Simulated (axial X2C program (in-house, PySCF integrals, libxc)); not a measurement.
## SeCu⁺: relativistic diatomic calculation

System: SeCu⁺, single determinant with Ω = 2 (not the lowest found). The distance is the PBE0 minimum at charge 1.
Method: expectation values, HF and Kohn-Sham, two-component X2C with atomic mean-field Coulomb and Gaunt terms, Se dyall-cv3z, Cu dyall-cv3z (cores contracted) (axial X2C program (in-house, PySCF integrals, libxc)).

Input file:
```
{"zs": [34, 29], "q": 1, "bas": ["dyall-cv3z", "dyall-cv3z"], "r0": 2.22, "levels": ["PBE0", "HF", "LDA", "r2SCAN", "BHandHLYP"], "nst": 3}
```

The line is the task of a batch: nuclear charges, charge, bases, the levels to run, a first guess of the distance and further settings. This report covers the levels named above. The log is that of the reference distance.

The run was one of a batch that the task file lists, launched with:
```bash
python <driver script> task.json out
```

The program's output:
```
two-component X2C + atomic mean field  PBE0
basis functions 207  fitting functions 1174  grid points 5800
iter        total energy     max residual
   1      -4082.638507909     1.15e-01
   2      -4082.641659793     3.30e-04
   3      -4082.641653772     1.01e-03
   4      -4082.641660957     2.36e-04
   5      -4082.641661299     4.84e-05
   6      -4082.641661338     8.58e-06
   7      -4082.641661346     9.27e-06
   8      -4082.641661359     6.35e-06
   9      -4082.641661374     3.80e-06
  10      -4082.641661382     3.96e-06
  11      -4082.641661382     8.34e-07
converged
one-electron -6133.90713935  Coulomb 1973.90416544  exact exchange -38.23077897  xc functional -117.61214175  nuclear repulsion 234.60824189  atomic mean-field constant -1.40400864
```

Expectation values by level of theory:

| quantity | PBE0 | HF | LDA | r2SCAN | BHandHLYP |
| --- | --- | --- | --- | --- | --- |
| effective field for an electron dipole moment (GV/cm) | 0.539 | −1.32 | 0.375 | 0.334 | 0.701 |
| field gradient at the first nucleus (a.u.) | −4.05 | −6.07 | −2.77 | −3.16 | −3.69 |
| field gradient at the second nucleus (a.u.) | 0.218 | −0.743 | 0.784 | 0.515 | −0.144 |
| A∥/gI, first nucleus (MHz) | 894 | 1130 | 930 | 876 | 791 |
| A∥/gI, second nucleus (MHz) | 135 | 50.3 | 156 | 157 | 150 |

Each column comes from one determinant with 2 or more unpaired spinors, which can mix states, in a basis with contracted cores. The levels disagree widely: the effective field runs from −1.32 to 0.701 GV/cm, A∥/gI at the second nucleus runs from 50.3 to 157 MHz, the field gradient at the first nucleus runs from −6.07 to −2.77 a.u. and the field gradient at the second nucleus runs from −0.743 to 0.784 a.u. They may not all have settled in the same state, and these values aren't reliable properties of the molecule.

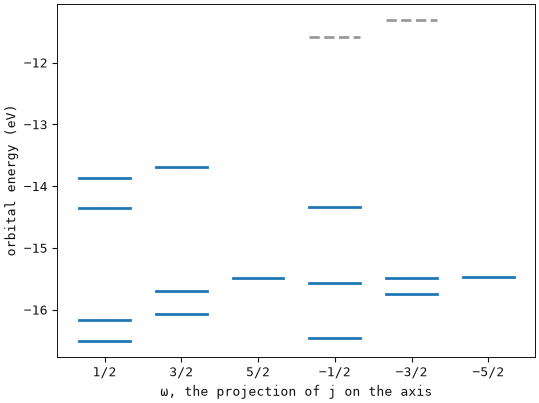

Fig. 1: Orbital energies (PBE0) near the frontier at 2.22 Å, filled (solid) and empty (dashed). The highest filled spinor (3/2; 82 % Se p, 14 % Cu d) lies at −13.68 eV, the lowest empty one (−1/2; 81 % Se p, 13 % Cu d) at −11.58 eV.

Summary:

```
   quantity                                                                 value
    outcome                       converged; the levels of theory disagree widely
   hardware  1 thread of Arm Neoverse N1, 98 GiB of memory available, shared host
  wall time                                                                 9.9 s
peak memory                                                              0.43 GiB
```
